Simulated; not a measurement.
# Scatterers in a linear Ni chain, part 5 of 7

Which defect blocks the current most, and in which spin?

DFT PBE, plane waves, PAW; relaxation of a chain's period (the session's first sound run).

So far, conductance of the junction (G₀): step 5 (transmission between the leads, 15 atoms) 1.05. Also absolute moment (μB): step 2 (relaxation of atoms and period) 1.19; step 3 (channels of the lead, other starting moments, k-mesh 1×1×37) 1.18.

**7. Relaxing the junction, 14 atoms**

This step: DFT PBE, plane waves, PAW; relaxation of a junction in a chain, ends held.

System of this step: linear Ni chain, two Ni replaced by Si, 3 periods apart. The cell holds 14 atoms: 12 Ni and 2 Si. Cell: a = 7.500 Å, b = 7.500 Å, c = 30.050 Å, α = 90.0°, β = 90.0°, γ = 90.0°. Regions: held atoms, 8 atoms (8 Ni); free atoms, 6 atoms (4 Ni and 2 Si). Vacuum lies along a and b. The structure's axis is c.

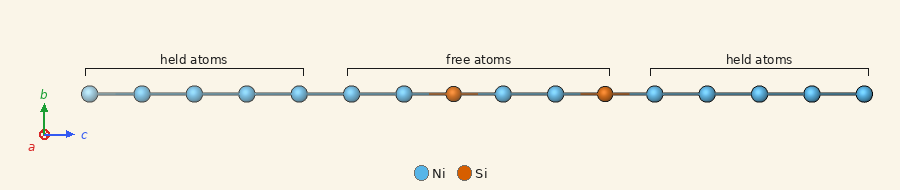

The cell of this step (nickel blue, silicon orange). Some periodic images of atoms are drawn too.

6 atoms at the defect are free to relax, while 8 stay where the perfect chain has them, so that the ends still repeat as a lead.

File input.yaml:

```yaml
crystal:
  lattice:
    - [7.5, 0.0, 0.0]
    - [0.0, 7.5, 0.0]
    - [0.0, 0.0, 30.0496085856]
  atoms:
    - { symbol: Ni, position: [0.5, 0.5, 0.0], spin: 1.11 }
    - { symbol: Ni, position: [0.5, 0.5, 0.072541018], spin: 1.11 }
    - { symbol: Ni, position: [0.5, 0.5, 0.145082035], spin: 1.11 }
    - { symbol: Ni, position: [0.5, 0.5, 0.217623053], spin: 1.11 }
    - { symbol: Ni, position: [0.5, 0.5, 0.29016407], spin: 1.11 }
    - { symbol: Ni, position: [0.5, 0.5, 0.362705088], spin: 1.11 }
    - { symbol: Si, position: [0.5, 0.5, 0.431352544] }
    - { symbol: Ni, position: [0.5, 0.5, 0.5], spin: 1.11 }
    - { symbol: Ni, position: [0.5, 0.5, 0.572541018], spin: 1.11 }
    - { symbol: Si, position: [0.5, 0.5, 0.641188474] }
    - { symbol: Ni, position: [0.5, 0.5, 0.70983593], spin: 1.11 }
    - { symbol: Ni, position: [0.5, 0.5, 0.782376947], spin: 1.11 }
    - { symbol: Ni, position: [0.5, 0.5, 0.854917965], spin: 1.11 }
    - { symbol: Ni, position: [0.5, 0.5, 0.927458982], spin: 1.11 }
magnetization:
  spin_polarized: true
kpoints:
  mp_grid: { grid: [1, 1, 2] }
scf:
  occupations: { method: fermi_dirac, width: 0.05 }
hamiltonian:
  xc: pbe
relax:
  constraints: [{ sites: [0, 1, 2, 3, 10, 11, 12, 13] }]
  f_tol: 0.03
  max_steps: 40
```

The run is started by

```
$ dft run input.yaml --threads 4 --pin off --max-ram 8192MiB --backend cpu --events-out ev --progress --plain --runs-dir out
```

Numbers of over 12 decimals in the logs are rounded to 6 here.

The program printed:

```text
Warning: crystal.symmetry: narrowed to the stabiliser of the relax constraints — unitary ops 16 → 8; lowered at sites 4, 5, 10, 11 (the operations that carried what is held of a site onto what its image site leaves free; the constrained walk keeps no symmetry that its constraints do not admit)
[...]
Crystal: 14 atoms, lattice volume = 1690.290 Å³
Basis set: ecut = 420 eV, 33085 PW (Γ), exchange–correlation on 108×108×432 points (8 copies of the dense FFT grid, shifted against one another)
Bands: 143, of which v1, the nominal top of the filled ones, is band 112 counted from 1 (111 counted from 0)
Symmetry: 8 space group operations
k-points: 2
[...]
Starting moments: Σ|m| = 13.32 μB on 12 of 14 sites
[...]
SCF iter   1: F=—  HF=-71294.886100 eV  |F-HF|=—  |Δ(HF+E_count)|=         —  Δρ=2.43e-2 (↑2.43e-2 ↓1.89e-2)  dr2=2.74e1  dr2_m=9.81e-1  M=12.949 μB ∫|m|=14.045 μB  β_m=0.30  ethr=3.10e-3  ⟨swp⟩=7.8  Hψ=2523  notcnv=0  defer=6
[...]
SCF iter  23: F=-71312.862126 eV  HF=-71312.862145 eV  |F-HF|=1.88e-5  |Δ(HF+E_count)|=   1.93e-7  Δρ=2.59e-5 (↑2.34e-6 ↓2.59e-5)  dr2=2.00e-5  dr2_m=2.55e-6  M=10.198 μB ∫|m|=11.158 μB  ethr=5.58e-9  ⟨swp⟩=2.0  Hψ=1577  notcnv=0
[...]
SCF 1 converged in 23 iterations: F = -71312.862126 eV  dr2 = 2.00e-5
[...]
relax step   1: F+E_penalty+E_count = -71312.86212629 eV  Δ(F+E_penalty+E_count) = +0.000e0 eV  max|allowed force component| = 8.792e-1 eV/Å  Δτ_max = 0.0000 Å  (23 SCF iters, dr2 threshold 2.25e-5 eV, accepted)
[...]
SCF iter   8: F=-71312.895246 eV  HF=-71312.895265 eV  |F-HF|=1.82e-5  |Δ(HF+E_count)|=   1.04e-6  Δρ=2.80e-5 (↑3.14e-6 ↓2.80e-5)  dr2=1.96e-5  dr2_m=2.88e-6  M=10.167 μB ∫|m|=11.094 μB  ethr=2.02e-9  ⟨swp⟩=1.5  Hψ=1538  notcnv=0
SCF 2 converged in 8 iterations: F = -71312.895246 eV  dr2 = 1.96e-5
relax step   2: F+E_penalty+E_count = -71312.89524649 eV  Δ(F+E_penalty+E_count) = -3.312e-2 eV  max|allowed force component| = 5.584e-1 eV/Å  Δτ_max = 0.0198 Å  (8 SCF iters, dr2 threshold 4.83e-5 eV, accepted)
SCF iter   1: F=—  HF=-71312.926003 eV  |F-HF|=—  |Δ(HF+E_count)|=         —  Δρ=2.36e-3 (↑1.52e-3 ↓2.36e-3)  dr2=1.14e-1  dr2_m=2.66e-2  M=10.078 μB ∫|m|=11.005 μB  β_m=0.30  ethr=4.90e-4  ⟨swp⟩=4.8  Hψ=1302  notcnv=0  defer=50
[...]
SCF iter   9: F=-71312.920079 eV  HF=-71312.920086 eV  |F-HF|=7.43e-6  |Δ(HF+E_count)|=   1.11e-6  Δρ=1.97e-5 (↑2.74e-6 ↓1.97e-5)  dr2=8.35e-6  dr2_m=1.33e-6  M=10.117 μB ∫|m|=11.000 μB  ethr=4.17e-9  ⟨swp⟩=2.0  Hψ=1606  notcnv=0
SCF 3 converged in 9 iterations: F = -71312.920079 eV  dr2 = 8.35e-6
relax step   3: F+E_penalty+E_count = -71312.92007862 eV  Δ(F+E_penalty+E_count) = -2.483e-2 eV  max|allowed force component| = 5.864e-2 eV/Å  Δτ_max = 0.0422 Å  (9 SCF iters, dr2 threshold 1.95e-5 eV, accepted)
SCF iter   1: F=—  HF=-71312.920869 eV  |F-HF|=—  |Δ(HF+E_count)|=         —  Δρ=3.05e-4 (↑1.87e-4 ↓3.05e-4)  dr2=1.75e-3  dr2_m=4.59e-4  M=10.106 μB ∫|m|=10.991 μB  β_m=0.65  ethr=7.28e-6  ⟨swp⟩=2.2  Hψ=1027  notcnv=0  defer=52
[...]
SCF iter  11: F=-71312.920379 eV  HF=-71312.920379 eV  |F-HF|=3.43e-8  |Δ(HF+E_count)|=   1.08e-9  Δρ=1.42e-6 (↑2.65e-7 ↓1.42e-6)  dr2=3.84e-8  dr2_m=7.95e-9  M=10.112 μB ∫|m|=10.992 μB  ethr=1.33e-11  ⟨swp⟩=2.0  Hψ=1545  notcnv=0
SCF 4 converged in 11 iterations: F = -71312.920379 eV  dr2 = 3.84e-8
relax step   4: F+E_penalty+E_count = -71312.92037899 eV  Δ(F+E_penalty+E_count) = -3.004e-4 eV  max|allowed force component| = 9.166e-3 eV/Å  Δτ_max = 0.0056 Å  (11 SCF iters, accepted)
SCF converged after 11 iterations
Magnetization: 10.1123 μB (117.0562 up, 106.9438 down)
Absolute magnetization: 10.9935 μB (∫|ρ↑−ρ↓|, with the PAW one-centre terms)
[...]
Per-site moments (μB) at R_I (Å): [(1.092040, 0.899180), (1.089720, 0.899180), (1.123454, 0.899180), (1.083740, 0.877494), (1.011937, 0.877494), (0.332955, 0.841957), (-0.025253, 0.838868), (0.275135, 0.838868), (0.274020, 0.839055), (-0.027856, 0.839055), (0.357142, 0.843330), (1.009587, 0.899180), (1.086530, 0.899180), (1.127504, 0.899180)]
Free energy (F): -71312.920379 eV
[...]
Internal energy: -71312.653563 eV  (E = F + TS)
E sigma→0 (E₀):  -71312.786971 eV
Entropy (-TS):   -0.266816 eV (-19.058 meV/atom)
Fermi energy:    -2.794789 eV
[...]
--- Forces (eV/Å), atoms counted from 1 ---
  atom   1  Ni    -0.00000000     0.00000000    -0.15168498
  atom   2  Ni     0.00000000     0.00000000     0.12006069
  atom   3  Ni     0.00000000    -0.00000000     0.21000140
  atom   4  Ni    -0.00000000    -0.00000000    -0.57457559
  atom   5  Ni    -0.00000000    -0.00000000    -0.00284663
  atom   6  Ni    -0.00000000    -0.00000000    -0.00913253
  atom   7  Si     0.00000000     0.00000000     0.00916641
  atom   8  Ni    -0.00000000    -0.00000000    -0.00140942
  atom   9  Ni     0.00000000     0.00000000     0.00222590
  atom  10  Si    -0.00000000     0.00000000    -0.00299610
  atom  11  Ni    -0.00000000     0.00000000    -0.19430910
  atom  12  Ni     0.00000000     0.00000000     0.55359946
  atom  13  Ni     0.00000000     0.00000000     0.23396319
  atom  14  Ni    -0.00000000     0.00000000    -0.19206271
  max |Σ_I F_I| component: 6.75e-9 eV/Å
--- Relaxed structure (4 steps of the walk, 4 accepted, 0 SCFs on fresh bases) ---
  F+E_penalty+E_count = -71312.92037899 eV   max|allowed force component| = 9.166e-3 eV/Å
  atoms:
    - { symbol: Ni, position: [0.5, 0.5, -1.428571472426667e-10] }
    - { symbol: Ni, position: [0.5, 0.5, 0.072541] }
    - { symbol: Ni, position: [0.5, 0.5, 0.145082] }
    - { symbol: Ni, position: [0.5, 0.5, 0.217623] }
    - { symbol: Ni, position: [0.5, 0.5, 0.288415] }
    - { symbol: Ni, position: [0.5, 0.5, 0.362150] }
    - { symbol: Si, position: [0.5, 0.5, 0.430075] }
    - { symbol: Ni, position: [0.5, 0.5, 0.497750] }
    - { symbol: Ni, position: [0.5, 0.5, 0.574110] }
    - { symbol: Si, position: [0.5, 0.5, 0.641801] }
    - { symbol: Ni, position: [0.5, 0.5, 0.709836] }
    - { symbol: Ni, position: [0.5, 0.5, 0.782377] }
    - { symbol: Ni, position: [0.5, 0.5, 0.854918] }
    - { symbol: Ni, position: [0.5, 0.5, 0.927459] }
```

Wall time 1.8 min (4 threads of Arm Neoverse V1, shared host); peak memory 3.8 GiB; 7.1 min of CPU time.

The steps of the relaxation:

```csv
step,energy less that of the first step (eV),largest force component (eV/Å)
1,0.0000,0.8792
2,-0.0331,0.5584
3,-0.0580,0.0586
4,-0.0583,0.0092
```

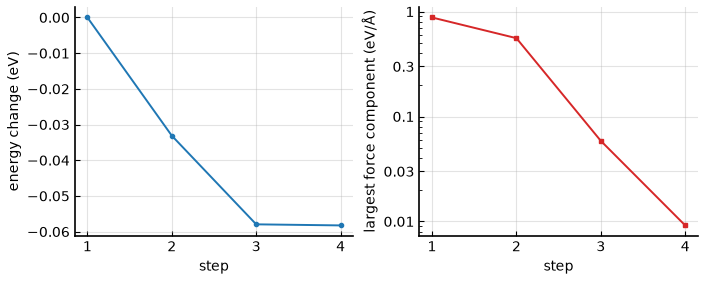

Energy and largest force along the relaxation.

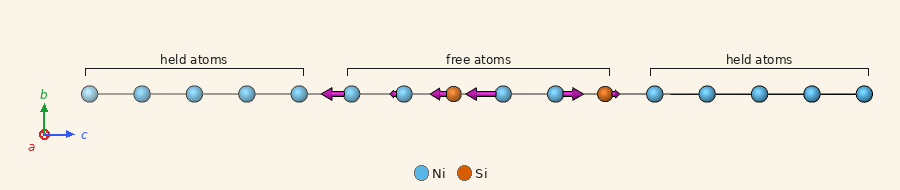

Displacements in the relaxation, exaggerated; the longest in the cell stands for 0.07 Å. Some periodic images of atoms are drawn too.

The atoms that moved most (Å):

```csv
atom,dx,dy,dz,length
Ni8,0.000,0.000,-0.068,0.068
Ni5,0.000,0.000,-0.053,0.053
Ni9,0.000,0.000,0.047,0.047
Si7,0.000,0.000,-0.038,0.038
Si10,0.000,0.000,0.018,0.018
Ni6,0.000,0.000,-0.017,0.017
```

This step gave:

| Quantity | Value |
| --- | --- |
| energy at zero smearing | -71312.7870 eV |
| total moment | 10.11 μB |
| absolute moment | 10.99 μB |

Site moment by atom:

```csv
atom,site moment (μB)
Ni1,1.09
Ni2,1.09
Ni3,1.12
Ni4,1.08
Ni5,1.01
Ni6,0.33
Si7,-0.03
Ni8,0.28
Ni9,0.27
Si10,-0.03
Ni11,0.36
Ni12,1.01
Ni13,1.09
Ni14,1.13
```

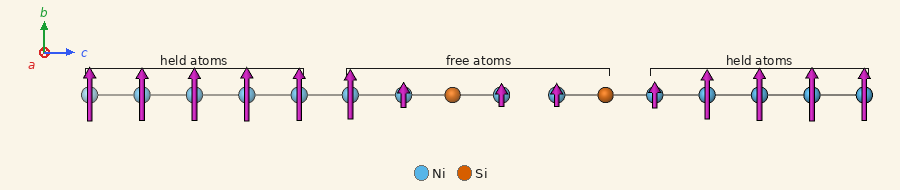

Site moment as arrows, the longest 1.13 μB. Up and down stand for the sign. Arrows give size and sign along the axis of quantisation, drawn up and down the page. Each arrow also spans its atom, so small moments look longer than they are. Some periodic images of atoms are drawn too.

The largest force component on a free atom ends at 0.009 eV/Å, under the limit of 0.03. The first Si ends nearest to Ni at 2.03 Å and Ni at 2.04 Å.

**8. Transmission between the leads, 14 atoms**

This step: DFT PBE, plane waves, PAW; transmission of a junction in a chain.

The transmission is computed for this geometry in the same way.

File input.yaml:

```yaml
crystal:
  lattice:
    - [7.5, 0.0, 0.0]
    - [0.0, 7.5, 0.0]
    - [0.0, 0.0, 30.0496085856]
  atoms:
    - { symbol: Ni, position: [0.5, 0.5, -1.0e-10], spin: 1.11 }
    - { symbol: Ni, position: [0.5, 0.5, 0.0725410179], spin: 1.11 }
    - { symbol: Ni, position: [0.5, 0.5, 0.1450820354], spin: 1.11 }
    - { symbol: Ni, position: [0.5, 0.5, 0.2176230529], spin: 1.11 }
    - { symbol: Ni, position: [0.5, 0.5, 0.2884145695], spin: 1.01 }
    - { symbol: Ni, position: [0.5, 0.5, 0.3621501219], spin: 0.33 }
    - { symbol: Si, position: [0.5, 0.5, 0.4300747384] }
    - { symbol: Ni, position: [0.5, 0.5, 0.497750181], spin: 0.28 }
    - { symbol: Ni, position: [0.5, 0.5, 0.5741100767], spin: 0.27 }
    - { symbol: Si, position: [0.5, 0.5, 0.6418005919] }
    - { symbol: Ni, position: [0.5, 0.5, 0.7098359299], spin: 1.11 }
    - { symbol: Ni, position: [0.5, 0.5, 0.7823769474], spin: 1.11 }
    - { symbol: Ni, position: [0.5, 0.5, 0.8549179649], spin: 1.11 }
    - { symbol: Ni, position: [0.5, 0.5, 0.9274589824], spin: 1.11 }
magnetization:
  spin_polarized: true
kpoints:
  mp_grid: { grid: [1, 1, 4] }
scf:
  occupations: { method: fermi_dirac, width: 0.05 }
hamiltonian:
  xc: pbe
output:
  transmission:
    e_range: [-2, 2]
    de: 0.035
    kmesh: [1, 1]
    reduced_basis: true
    leads: [[13, 0]]
  dos: { projected: true, e_range: [-4, 3] }
  write_potential: true
  write_density: true
  volumetric_format: npy
```

The program printed:

```text
[...]
Crystal: 14 atoms, lattice volume = 1690.290 Å³
Basis set: ecut = 420 eV, 33085 PW (Γ)
Bands: 141, of which v1, the nominal top of the filled ones, is band 112 counted from 1 (111 counted from 0)
Symmetry: 8 space group operations
[...]
k-points: 3 of 4 (time reversal used)
[...]
Starting moments: Σ|m| = 10.77 μB on 12 of 14 sites
[...]
SCF iter   1: F=—  HF=-71294.792973 eV  |F-HF|=—  |Δ(HF+E_count)|=         —  Δρ=2.94e-2 (↑2.94e-2 ↓1.58e-2)  dr2=2.62e1  dr2_m=2.01e0  M=12.267 μB ∫|m|=12.805 μB  β_m=0.30  ethr=3.10e-3  ⟨swp⟩=8.0  Hψ=3792  notcnv=0
[...]
SCF iter  33: F=-71312.929235 eV  HF=-71312.929235 eV  |F-HF|=1.56e-8  |Δ(HF+E_count)|=  8.29e-10  Δρ=8.33e-7 (↑1.49e-7 ↓8.33e-7)  dr2=1.71e-8  dr2_m=2.26e-9  M=10.039 μB ∫|m|=10.994 μB  ethr=1.10e-11  ⟨swp⟩=12.0  Hψ=3807  notcnv=0
SCF 1 converged in 33 iterations: F = -71312.929235 eV  dr2 = 1.71e-8
[...]
transmission: 76 of 456 steps passed
transmission: 114 of 456 steps passed
[...]
transmission: 456 of 456 steps passed
Symmetry: 4 space group operations
[...]
SCF iter   3: F=—  HF=-71312.929157 eV  |F-HF|=—  |Δ(HF+E_count)|=   3.58e-2  Δρ=7.63e-4 (↑1.15e-4 ↓7.63e-4)  dr2=3.00e-2  dr2_m=2.25e-3  M=10.044 μB ∫|m|=10.997 μB  ethr=4.46e-7  ⟨swp⟩=1.0  Hψ=2418  notcnv=0
[...]
SCF converged after 33 iterations
Magnetization: 10.0389 μB (117.0194 up, 106.9806 down)
Absolute magnetization: 10.9955 μB (∫|ρ↑−ρ↓|, with the PAW one-centre terms)
[...]
Per-site moments (μB) at R_I (Å): [(1.091810, 0.899180), (1.089538, 0.899180), (1.121974, 0.899180), (1.083945, 0.877494), (1.009778, 0.877494), (0.336386, 0.841957), (-0.027733, 0.838868), (0.274325, 0.838868), (0.273135, 0.839055), (-0.030325, 0.839055), (0.360559, 0.843330), (1.007322, 0.899180), (1.086665, 0.899180), (1.126102, 0.899180)]
Free energy (F): -71312.929235 eV
[...]
Internal energy: -71312.667857 eV  (E = F + TS)
E sigma→0 (E₀):  -71312.798546 eV
Entropy (-TS):   -0.261378 eV (-18.670 meV/atom)
Fermi energy:    -2.797562 eV
[...]
--- Band table (eV; the first three rows and the last of 6) ---
  k-point 0 ↑: bands = [... 108 lower, -3.5207, -3.4872, -3.3852, -3.3496, -3.3199, -3.2972, -3.2924, -3.1473, ... 25 higher]
  k-point 1 ↑: bands = [... 108 lower, -3.5162, -3.4872, -3.3852, -3.3496, -3.3398, -3.3199, -3.2924, -3.1473, ... 25 higher]
  k-point 2 ↑: bands = [... 108 lower, -3.4998, -3.4872, -3.3852, -3.3696, -3.3496, -3.3199, -3.2924, -3.1473, ... 25 higher]
  k-point 2 ↓: bands = [... 108 lower, -2.7230, -2.6994, -2.6582, -2.6294, -2.6294, -2.5993, -2.5216, -2.4241, ... 25 higher]
--- Transmission ---
  basis      : 497 plane waves across, 38 finite elements along
  points     : 1, standing for a mesh of 1 x 1
[...]
filled         : 30.5 meV over the level at which it is neutral
    channels       : 1.000000e0 up, 5.000000e0 down
[...]
junction   : crystal 0 to crystal 0, -0.40 to 27.47 Å
    transmission   : 7.594243e-1 up, 1.021849e0 down
[...]
conductance    : 1.2393e14 S/m² at 300 K (1.2360e14 on every other energy)
[...]
resistance     : 3.1993e-3 Ω µm² beyond half of each lead's own
```

The job ended after 5.7 min (4 threads; peak memory 4.8 GiB).

Numbers from this step:

* energy at zero smearing: -71312.7985 eV
* total moment: 10.04 μB
* absolute moment: 11.00 μB
* transmission at the energy nearest the Fermi level, spin up: 0.7594
* transmission at the energy nearest the Fermi level, spin down: 1.022
* step of the lead's Hamiltonian: 25.1 meV
* conductance of the junction: 0.8997 G₀

Table of transmission by energy, zero at the Fermi level:

```csv
energy (eV),spin up,spin down
-2.000,2.48,0.551
-1.965,2.59,0.554
-1.790,1.92,2.32
-1.615,1.96,2.36
-1.405,2.03,2.56
-1.265,2.92,2.46
-1.195,2.65,2.47
-0.985,1.69,2.98
-0.810,0.421,1.59
-0.705,0.450,0.631
-0.600,0.0455,0.326
-0.390,0.490,0.234
-0.250,0.998,0.718
-0.215,0.964,0.906
-0.110,0.826,1.09
-0.005,0.759,1.02
0.205,0.781,1.07
0.415,0.896,1.07
0.590,0.986,1.02
0.660,1.000,1.000
0.800,0.964,0.971
1.010,0.770,0.790
1.185,0.577,0.588
1.395,0.394,0.397
1.605,0.274,0.275
1.815,0.197,0.199
```

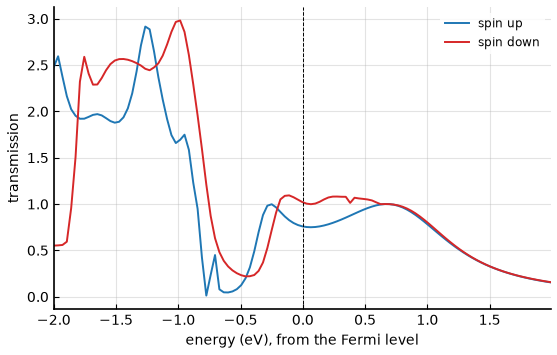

Transmission against energy.

Open channels of the lead against energy, zero at the Fermi level:

```csv
energy (eV),spin up,spin down
-2.0000,3,1
-1.7550,4,3
-1.5100,5,3
-1.2650,6,4
-0.9850,5,4
-0.7400,1,5
-0.4950,1,6
-0.2500,1,6
-0.0050,1,5
0.2400,1,4
0.4850,1,3
0.7650,1,1
1.0100,1,1
1.2550,1,1
1.5000,1,1
1.7450,1,1
```

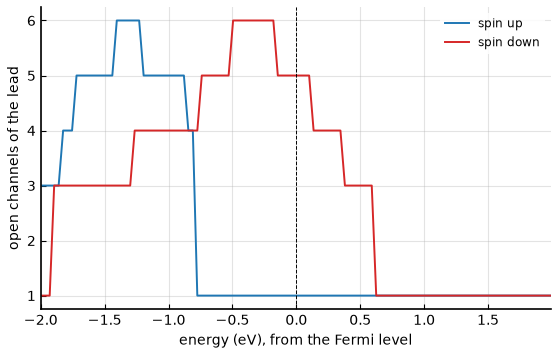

Open channels of the lead against energy.

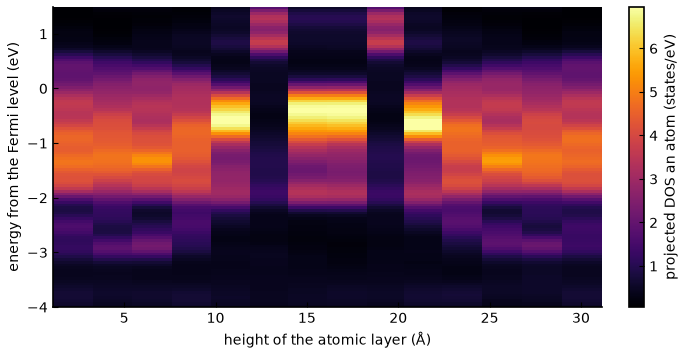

Projected DOS an atom over height of the atomic layer and energy from the Fermi level. Layers: Ni Ni Ni Ni Ni Si Ni Ni Si Ni Ni Ni Ni Ni (hydrogen named only where alone); broadened by a Gaussian of 0.15 eV, since few k-points sample the long cell.

The conductance is 0.900 G₀, with 1 spin-up and 5 spin-down channels open in the lead. The lead's Hamiltonian steps by 25.1 meV, which the program calls too much for a lead.

[end of part 5 of 7]

[Logs are printed without paths, hosts, clocks, repeated set-up lines and the standing remarks that a program may print on its own settings, such as how far it seeks lower states.]

[Hosts, paths, dates, database ids (printed as entryN), source tags and the programs' standing remarks are cut or masked in the printed files.]
